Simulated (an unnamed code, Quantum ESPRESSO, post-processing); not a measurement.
# Screening and band shifts of honeycomb GaAs, 1 layer, part 5 of 6

Aim: how honeycomb GaAs, 1 layer screens a field along its normal, and what the field does to its bands.

Quantum ESPRESSO 7.5; plane-wave DFT, LDA, GBRV ultrasoft pseudopotentials; geometry and cross-check by the unnamed code with PAW datasets.

So far. Step 13 (Bands along a path: field 0.3 V/Å): Upper empty bands that drop with the field can be states of the vacuum, held by the sawtooth; they depend on the cell's width. Step 13 (Bands along a path: field 0.3 V/Å): Along this path the valence top lies at K and the conduction bottom at Γ.

### 14. Valence density

plot_num = 0 writes the valence density.

f0.rho.in reads:

```
&inputpp
  prefix = 'f0'
  outdir = './out'
  filplot = 'f0.rho.dat'
  plot_num = 0
/
```

Run with:

```console
$ OMP_NUM_THREADS=1 mpirun -n 4 pp.x -in f0.rho.in > f0.rho.out
```

Numbers of over 12 decimals in the logs are rounded to 6 here.

Output:

```text
[banner, memory and clock lines left out]
Program POST-PROC v.7.5 starts

          URL

     ./out/f0.save/

     IMPORTANT: XC functional enforced from input :
     Exchange-correlation= PZ
                           (   1   1   0   0   0   0   0)
     Any further DFT definition will be discarded
     Please, verify this is what you really want

     negative rho (up, down):  4.102E-04 0.000E+00

     Adding external electric field

     Computed dipole along edir(3) :
        Dipole                0.1040 Ry au,          0.2644 Debye
        Dipole field          0.0008 Ry au,

        Potential amp.       -0.0496 Ry
        Total length         31.8925 bohr

     Calling punch_plot, plot_num =   0
     Writing data to file  f0.rho.dat
     Message from routine chdens:
     namelist plot not found or invalid, exiting
```

Numbers from this step:

* electrons by integration: 24.00 e

Mean over planes. Valence density, planar mean against z:

| z (Å) | valence density, planar mean (e/Å³) |
| --- | --- |
| 5 | 9.7e-5 |
| 6 | 0.00168 |
| 7 | 0.0265 |
| 8 | 0.206 |
| 9 | 2.03 |
| 10 | 0.0928 |
| 11 | 0.00726 |
| 12 | 5.1e-4 |
| 13 | 3.3e-5 |

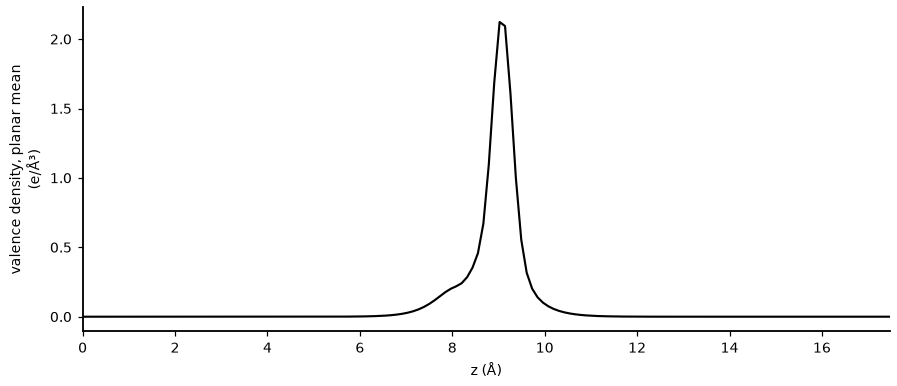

Valence density, planar mean against z.

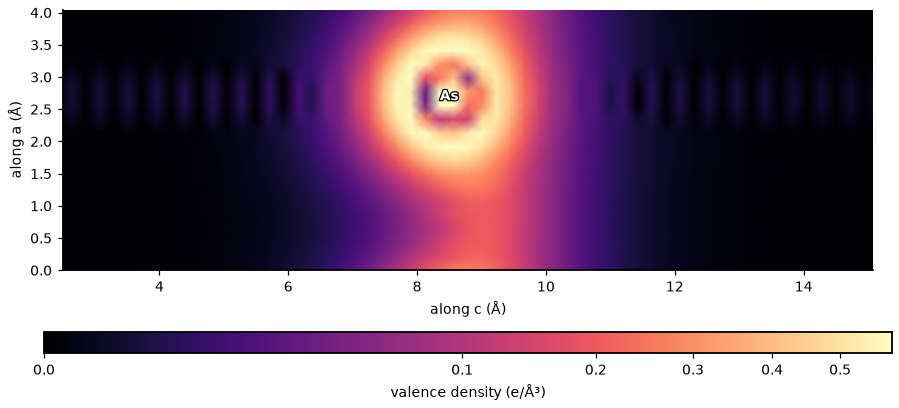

Valence density in the ca plane at fractional y = 0.333, with atoms of As within 0.2 Å of it. It is the smooth field of the valence electrons, not physical close to the nuclei. The colour scale is stretched toward low values. The far vacuum is left out of the map.

The density integrates to 24.000 electrons, as the 24 of the input ask.

### 15. Valence density

f2.rho.in reads:

```
&inputpp
  prefix = 'f2'
  outdir = './out'
  filplot = 'f2.rho.dat'
  plot_num = 0
/
```

Run with:

```console
$ OMP_NUM_THREADS=1 mpirun -n 4 pp.x -in f2.rho.in > f2.rho.out
```

### 16. Charge moved by a field of 0.2 V/Å

This step gave:

* largest charge moved across a plane: 0.001085 e/Å²
* dipole step: -0.6416 eV

Planar mean against z:

| z (Å) | planar mean (e/Å³) |
| --- | --- |
| 2 | 1.4e-8 |
| 4 | 1.8e-6 |
| 6 | 1.4e-4 |
| 8 | 2.6e-4 |
| 10 | -7.3e-4 |
| 12 | -5.8e-5 |
| 14 | -6.2e-7 |
| 16 | -4.1e-9 |

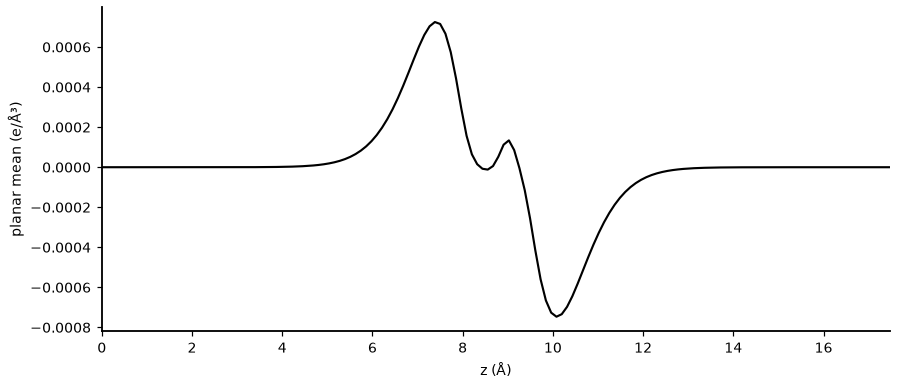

Planar mean against z.

The running integral, electrons below z by z:

| z (Å) | running integral, electrons below z (e/Å²) |
| --- | --- |
| 3 | 7.7e-8 |
| 4 | 8.6e-7 |
| 5 | 8.9e-6 |
| 6 | 7.6e-5 |
| 7 | 4.3e-4 |
| 8 | 0.00102 |
| 9 | 0.00107 |
| 10 | 7.4e-4 |
| 11 | 1.7e-4 |
| 12 | 2.4e-5 |
| 13 | 2.4e-6 |
| 14 | 2.1e-7 |
| 15 | 1.7e-8 |

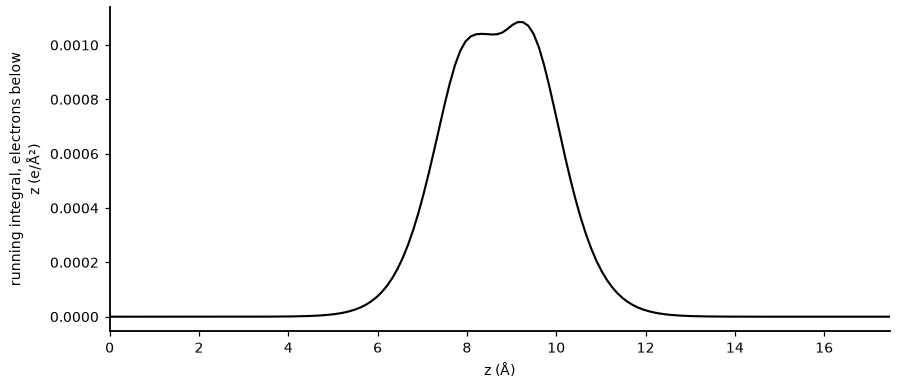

Running integral, electrons below z, plotted against z.

### 17. Polarisability from the dipole between 0 and 0.1 V/A

This step gave:

* change of slope in the vacuum: 0.09999 eV/Å
* polarisability a cell: 3.628 Å³
* sheet polarisability 4πα/A: 3.215 Å

The change of the potential energy, second field less first by z:

| z (Å) | change of the potential energy, second field less first (eV) |
| --- | --- |
| 0 | -0.360 |
| 2 | -0.519 |
| 4 | -0.319 |
| 6 | -0.122 |
| 8 | -0.00482 |
| 10 | 0.00960 |
| 12 | 0.160 |
| 14 | 0.359 |
| 16 | 0.559 |

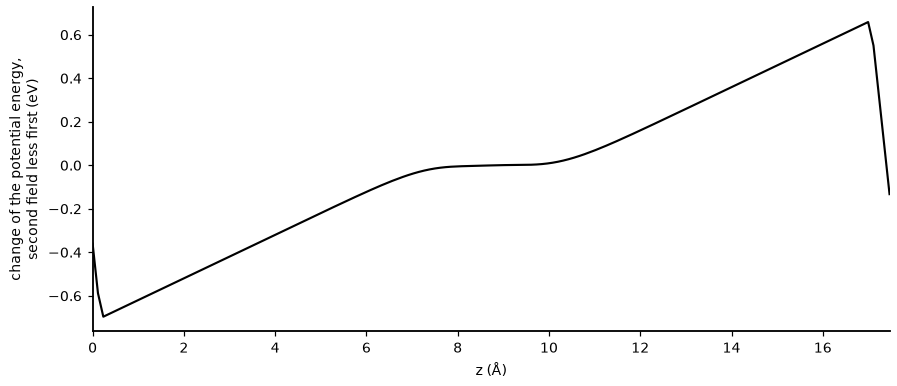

Change of the potential energy, second field less first against z.

### 18. Dipole against field

The dipole along the normal, dipole moment by applied field:

| applied field (V/Å) | dipole along the normal, dipole moment (e·Å) |
| --- | --- |
| 0.000 | 0.0550 |
| 0.100 | 0.0802 |
| 0.200 | 0.105 |
| 0.300 | 0.130 |

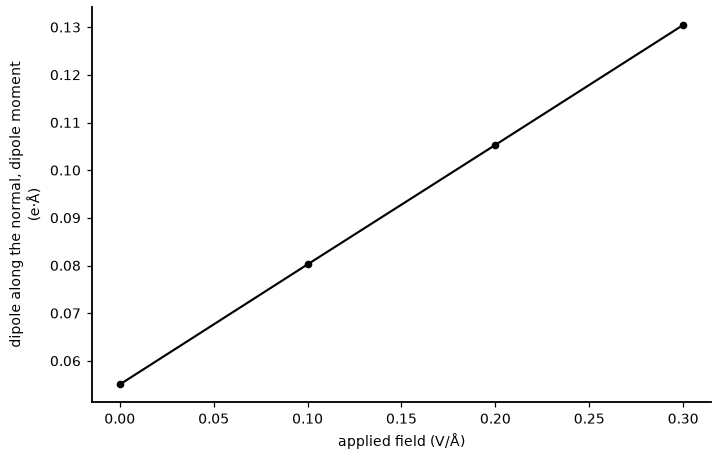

Dipole along the normal, dipole moment against applied field.

### 19. The same in the unnamed code: field 0.1 V/Å

As a check, the same structure is run in the unnamed code.

Level of this step: plane-wave DFT, PBE, unnamed-code PAW (unnamed code).

input.yaml reads:

```yaml
crystal:
  lattice:
    - [4.0465415109, 0.0, 0.0]
    - [-2.0232707555, 3.5044077459, 0.0]
    - [0.0, 0.0, 17.58]
  atoms:
    - { symbol: As, position: [0.6666666667, 0.3333333333, 0.483513097] }
    - { symbol: Ga, position: [0.3333333333, 0.6666666667, 0.516486903] }
kpoints:
  mp_grid: { grid: [12, 12, 1] }
hamiltonian:
  xc: pbe
scf:
  occupations: { method: fermi_dirac, width: 0.054 }
  convergence: { dr2_threshold: 1.0e-09 }
efield:
  axis: 3
  dipole_correction: true
  ramp_position: 0.97
  ramp_width: 0.04
  amplitude: 0.1
output:
  write_potential: true
  write_density: true
  volumetric_format: npy
```

Run with:

```console
$ dft run input.yaml --threads 4 --pin off --max-ram 8192MiB --backend cpu --events-out ev --progress --plain --runs-dir out
```

Output:

```text
[...]
Crystal: 2 atoms, lattice volume = 249.297 Å³
Basis set: ecut = 420 eV, 4907 PW (Γ)
Bands: 18, of which v1, the nominal top of the filled ones, is band 14 counted from 1 (13 counted from 0)
Symmetry: 6 space group operations
[...]
k-points: 19 of 144 (time reversal used)
[...]
SCF iter   1: F=—  HF=-8639.367460 eV  |F-HF|=—  |Δ(HF+E_count)|=         —  Δρ=1.63e-2  dr2=1.20e0  ethr=3.10e-3  p=0.025 e·Å  D=1.81e-2 V/Å  ΔV_dip=-0.32 eV  dr2_dipole=4.30e-2  V_vac-E_F(+/−)=6.54/5.24 eV  ⟨swp⟩=6.7  Hψ=1910  notcnv=0
[...]
SCF iter  10: F=-8639.060102 eV  HF=-8639.060102 eV  |F-HF|=3.82e-11  |Δ(HF+E_count)|=   1.85e-9  Δρ=1.76e-7  dr2=8.36e-11  ethr=3.57e-12  p=0.085 e·Å  D=6.16e-2 V/Å  ΔV_dip=-1.08 eV  dr2_dipole=1.36e-12  V_vac-E_F(+/−)=4.83/4.30 eV  ⟨swp⟩=5.0  Hψ=1309  notcnv=0
SCF 1 converged in 10 iterations: F = -8639.060102 eV  dr2 = 8.36e-11
[...]
WARN: The output density's exchange-correlation potential varies sharply where the density is thin. Do not read a vacuum level from v_tot or v_xc, or from such a field of the output density. On a cell that repeats whose density bears no net charge and no dipole along the vacuum's axis use v_es (v_loc + v_h of the components); under efield.dipole_correction with no amplitude use v_es + v_field, which holds any externa [...]
SCF converged after 10 iterations
Free energy (F): -8639.060102 eV
[...]
Internal energy: -8639.060101 eV  (E = F + TS)
E sigma→0 (E₀):  -8639.060102 eV
Entropy (-TS):   -0.000001 eV (-0.001 meV/atom)
Fermi energy:    -2.272492 eV
Dipole field:    D = 0.061593 V/Å  (p = 0.084856 e·Å, saw-weighted, corrected)
Work function:   not extracted (applied field tilts the vacuum); planar V_es + V_field profile in the machine report
[...]
--- Band table (eV; the first three rows and the last of 19) ---
  k-point 0: bands = [... 10 lower, -13.9399, -5.3203, -2.9831, -2.9831, -1.7555, 0.6168, 2.1601, 2.1601]
  k-point 1: bands = [... 10 lower, -13.8757, -5.3615, -3.7180, -3.1160, -1.0331, 0.6939, 2.0162, 2.2587]
  k-point 2: bands = [... 10 lower, -13.6874, -5.7891, -4.3375, -3.4340, -0.3656, 0.8041, 2.0998, 2.5077]
  k-point 18: bands = [... 10 lower, -12.2838, -8.7634, -5.9760, -2.8542, -1.0202, 2.6126, 3.6010, 4.3285]
```

Wall time 2.8 s (4 threads); peak memory 0.49 GiB; 10 s of CPU time.

Read from the output:

| Quantity | Value |
| --- | --- |
| free energy | -8639.0601 eV |
| Fermi energy | -2.272 eV |
| gap by band count | 1.099 eV |
| dipole along the normal | 0.08486 e·Å |

At 0.1 V/Å the unnamed code's dipole is 0.0849 e Å against 0.0802 from pw.x, under another functional.

### 20. Cross-check with the unnamed code: field -0.1 V/Å

input.yaml, as its differences from the input of step 19:

```diff
@@ -20,3 +20,3 @@
   ramp_width: 0.04
-  amplitude: 0.1
+  amplitude: -0.1
 output:
```

Output:

```text
[...]
Crystal: 2 atoms, lattice volume = 249.297 Å³
Basis set: ecut = 420 eV, 4907 PW (Γ)
Bands: 18, of which v1, the nominal top of the filled ones, is band 14 counted from 1 (13 counted from 0)
Symmetry: 6 space group operations
[...]
k-points: 19 of 144 (time reversal used)
[...]
--- Band table (eV; the first three rows and the last of 19) ---
  k-point 0: bands = [... 10 lower, -13.9719, -5.3615, -3.0144, -3.0144, -1.7744, 0.4482, 1.8851, 2.1275]
  k-point 1: bands = [... 10 lower, -13.9077, -5.4029, -3.7458, -3.1473, -1.0558, 0.5280, 1.9399, 2.0200]
  k-point 2: bands = [... 10 lower, -13.7195, -5.8275, -4.3671, -3.4654, -0.3951, 0.6668, 1.9870, 2.2874]
  k-point 18: bands = [... 10 lower, -12.3167, -8.7953, -6.0072, -2.8805, -1.0741, 2.5515, 3.5817, 4.2083]
[key lines of the parts left out:]
SCF converged after 10 iterations
Free energy (F): -8639.048198 eV
Fermi energy:    -2.295566 eV
Dipole field:    D = 0.024797 V/Å  (p = 0.034163 e·Å, saw-weighted, corrected)
```

It took 2.8 s on 4 threads; peak memory 0.49 GiB.

This step gave:

- free energy: -8639.0482 eV
- Fermi energy: -2.296 eV
- gap by band count: 1.106 eV
- dipole along the normal: 0.03416 e·Å

### 21. Dipole against field, the unnamed code

Table of dipole along the normal, dipole moment by applied field:

| applied field (V/Å) | dipole along the normal, dipole moment (e·Å) |
| --- | --- |
| -0.1000 | 0.0342 |
| 0.0000 | 0.0595 |
| 0.1000 | 0.0849 |

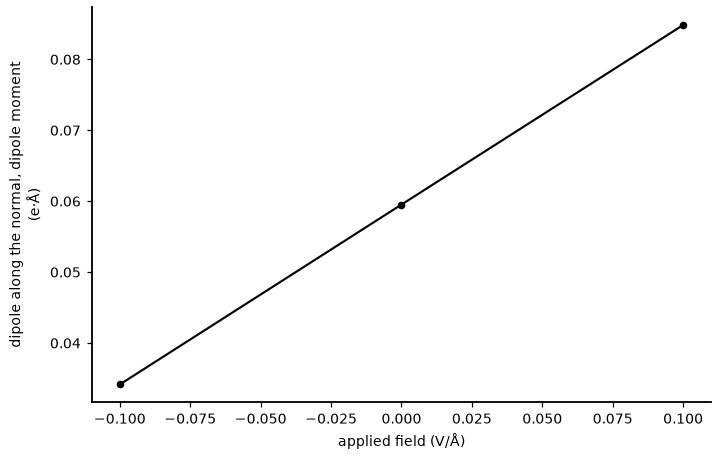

Dipole along the normal, dipole moment, plotted against applied field.

(Continued in part 6 of 6.)

[Logs are printed without paths, hosts, clocks, repeated set-up lines and the standing remarks that a program may print on its own settings, such as how far it seeks lower states.]

[Hosts, paths, dates, database ids (printed as entryN), source tags and the programs' standing remarks are cut or masked in the printed files.]

[Maps of the electrostatic potential energy from the unnamed code leave out the sawtooth potential of an applied field or a dipole correction, so their vacuum need not be flat; planar profiles and work functions include it.]
